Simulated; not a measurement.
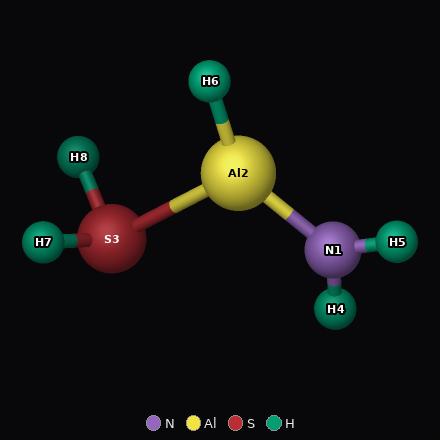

The system is AlH₅NS, SMILES [NH2][AlH][SH2+], charge +1; the picture shows the reference structure. 
- Coordinates scanned: (1) dihedral N1–Al2–S3–H7; (2) dihedral H4–N1–Al2–S3.
- Nothing is relaxed (all other coordinates rigid).
- The grid has 18 × 18 points.
- Points are written as (first, second).
- Energies are in kcal/mol, from the lowest grid point.
- Level of theory: RKS r2SCAN-D4/def2-SVP.

Its coordinates:

```xyz
8

N    -1.0170    0.9050   -1.0702
Al   -0.0511    0.6800    0.3580
S     0.7154   -1.6342    0.2462
H    -1.2307    0.2147   -1.7877
H    -1.4726    1.7847   -1.3136
H     0.4615    1.4344    1.6196
H     2.0487   -1.4127    0.3954
H     0.5458   -1.9718    1.5524
```

Range: dihedral N1–Al2–S3–H7 from −180 to 160°; dihedral H4–N1–Al2–S3 from −180 to 160°.

**Predict the map.**

The lowest grid point is at (140°, 0°). Some other grid points that lie below all their computed neighbours, which need not make them true minima: (140°, −180°) (0.12 kcal/mol higher). The highest grid point, (−40°, −100°), lies 10.0 kcal/mol above the lowest.

```csv
"dihedral H4–N1–Al2–S3 ↓, dihedral N1–Al2–S3–H7 →",−180,−140,−100,−60,−20,20,60,100,140
160,0.8,1.1,2.0,2.7,2.3,1.5,1.2,1.5,1.0
120,5.7,5.7,6.9,7.9,7.3,6.0,5.9,7.1,6.9
80,8.3,7.4,8.5,9.8,9.6,8.1,7.4,8.4,9.4
40,3.7,3.0,3.6,4.7,4.7,3.5,2.7,2.9,3.7
0,0.1,0.2,0.9,1.6,1.4,0.5,0.1,0.1,0.0
−40,2.8,3.0,4.1,4.9,4.4,3.3,3.2,4.0,3.5
−80,7.9,7.5,8.7,10.0,9.5,8.0,7.5,8.9,9.3
−120,6.6,5.7,6.4,7.7,7.6,6.3,5.4,6.0,7.1
−160,1.4,1.2,1.8,2.6,2.6,1.6,0.9,0.7,1.2
```

The table holds every second grid line.

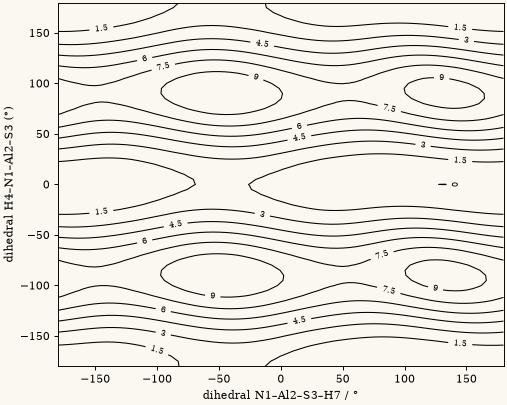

In the figure: contour lines labelled in kcal/mol. Between grid points the surface is interpolated.

Time for the 324 points that were run: 21 min on 1 thread of Arm Neoverse V1 (shared host).
